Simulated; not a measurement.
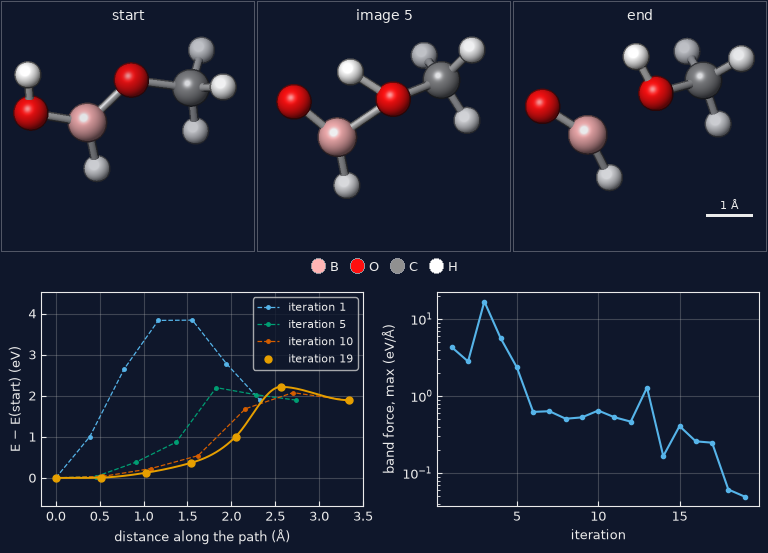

A nudged-elastic-band calculation for CH5BO2. Images are numbered from 0 (start) to 6 (end). The plot follows the band through its iterations. A ball-and-stick model, seen at a tilt.

Level of theory: RKS PBE0-D4/def2-SVP. Settings: 5 movable images; climbing image.

**Judge this run.**

The run is converged, with reservations. The band converged in 19 iterations. The largest component of the band force went from 4.3 to 0.05 eV/Å. The climbing image converged on the top of the path. The largest force component is 0.47 eV/Å at the start and 0.37 eV/Å at the end; unless such forces sit on atoms held in place, that end is no minimum, and the barrier measured from it can be far off. The first iteration put the highest image at 3.84 eV. The highest point, image 5, lies 2.21 eV above the start and 0.32 eV above the end; the end is at +1.89 eV relative to the start.

The run took 3.4 min on 2 threads of Intel Xeon Platinum 8175M @ 2.50GHz, on a shared host.
